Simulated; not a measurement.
# CBClO (SMILES O=C=BCl) (triplet): what the fields show

Input file:

```
crystal:
  periodic: [false, false, false]
  atoms:
    - {symbol: C, position_ang: [0.000000, 0.000000, -0.819518]}
    - {symbol: B, position_ang: [0.000000, 0.000000, 0.564508]}
    - {symbol: Cl, position_ang: [0.000000, 0.000000, 2.250630]}
    - {symbol: O, position_ang: [0.000000, 0.000000, -1.995620]}
basis:
  gaussian: {orbitals: def2-TZVPD}
output: {forces: true, orbitals: {seedname: orbitals}}
hamiltonian: {xc: pbe0}
magnetization: {spin_polarized: true, initial_magnetization: 2}
```

Launched as:

```sh
dft run input.yaml --threads 2 --pin off --max-ram 4350MiB --events-out events.jsonl --progress --plain --runs-dir runs
```

Geometry: B3LYP-D4/def2-TZVP.

The calculation used isolated molecule in a Gaussian basis; Kohn-Sham density functional theory, functional PBE0.

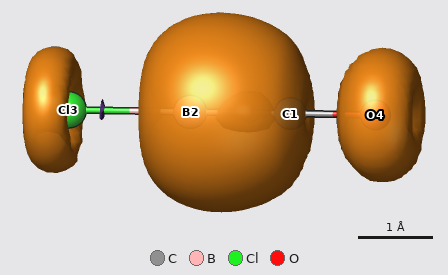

Figure 1. Isosurfaces of the spin density (α minus β) at +0.04 (orange) and −0.04 e/Å³ (purple), seen from one side.

Where is the unpaired spin?

Answer. The unpaired spin (2 electrons) lies mostly on B2 (about 0.8), C1 (about 0.5), O4 (about 0.5) and Cl3 (about 0.2), in electrons by Hirshfeld's partition.

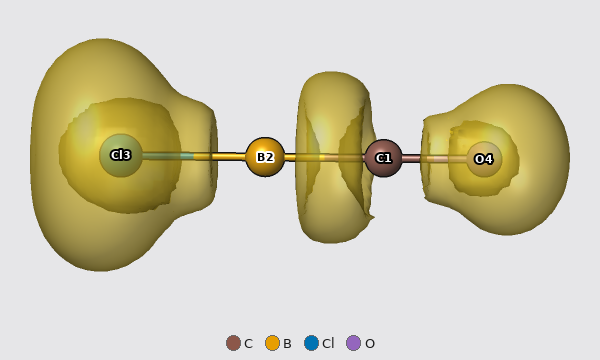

Figure 2. Isosurface of the electron localisation function at 0.75 (yellow), seen from one side. Only the valence region is drawn (cores and ρ < 0.01 e/Å³ removed).

Identify the bonds, lone pairs and shells in this picture.

Answer. At this value the surface marks out one region between bonded B–C atoms (shared pairs), one region on Cl in which the atom's valence shell and bonds are merged and one region on O in which the atom's valence shell and bonds are merged. Profiles from the grid: C–O (1.18 Å): the ELF peaks at about 0.85 between the atoms; a multiple bond. C–B (1.38 Å): the ELF peaks at about 0.90 between the atoms: localised, covalent bonding.

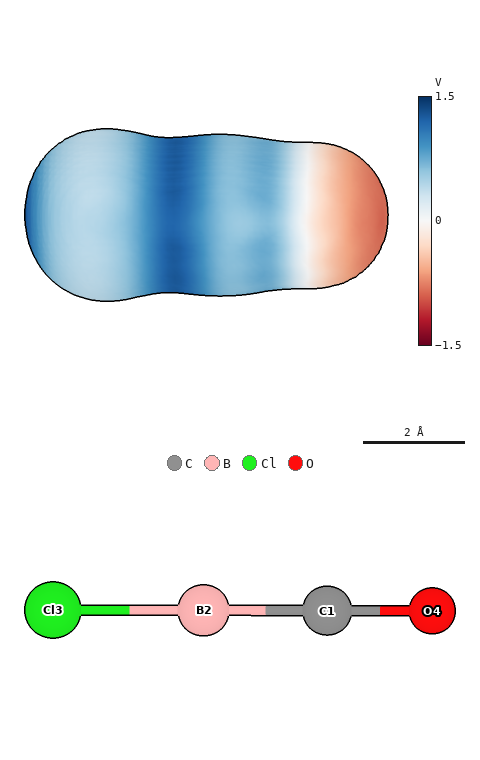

Figure 3. The electrostatic potential painted on the density surface at 0.004 e/bohr³, seen across its widest extent; red is negative and blue positive. The bare structure is drawn below in the same view.

Where is the surface potential most negative and most positive?

Answer. The most negative region (about −0.8 V) lies over O4, the most positive (about +1.4 V) over Cl3. Cl3 shows a σ-hole: about +1.4 V at the tip opposite its bond, against about +0.4 V on its flanks.

How polar is the molecule by this calculation?

Answer. Its dipole moment is 1.62 D.

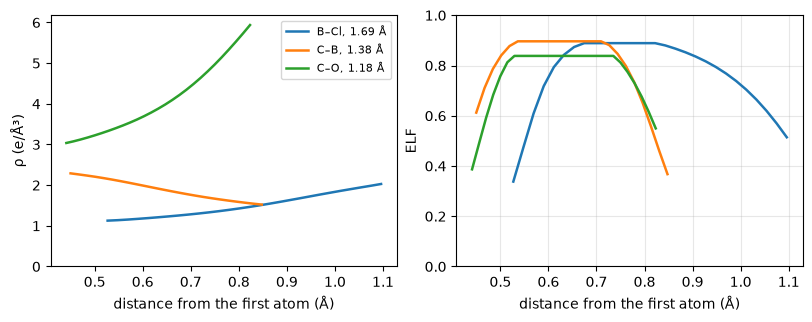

Figure 4. Electron density and ELF along straight lines between neighbouring atoms. The curves leave out the atomic cores.

What can be read from the curves?

Answer. B–Cl (1.69 Å): ρ is about 1.5 e/Å³ halfway; the ELF peaks at about 0.90 between the atoms, as expected for a short, strongly polar bond.
C–B (1.38 Å): ρ is about 1.8 e/Å³ halfway; the ELF peaks at about 0.90 between the atoms: localised, covalent bonding.
C–O (1.18 Å): the density is about 3.6 e/Å³ at the midpoint; the ELF peaks at about 0.85 between the atoms (a multiple bond).

The run behind this (4 atoms in its input) took 3.9 s of wall time on 2 threads of Arm Neoverse V1. The host was shared, and the program was a development build.
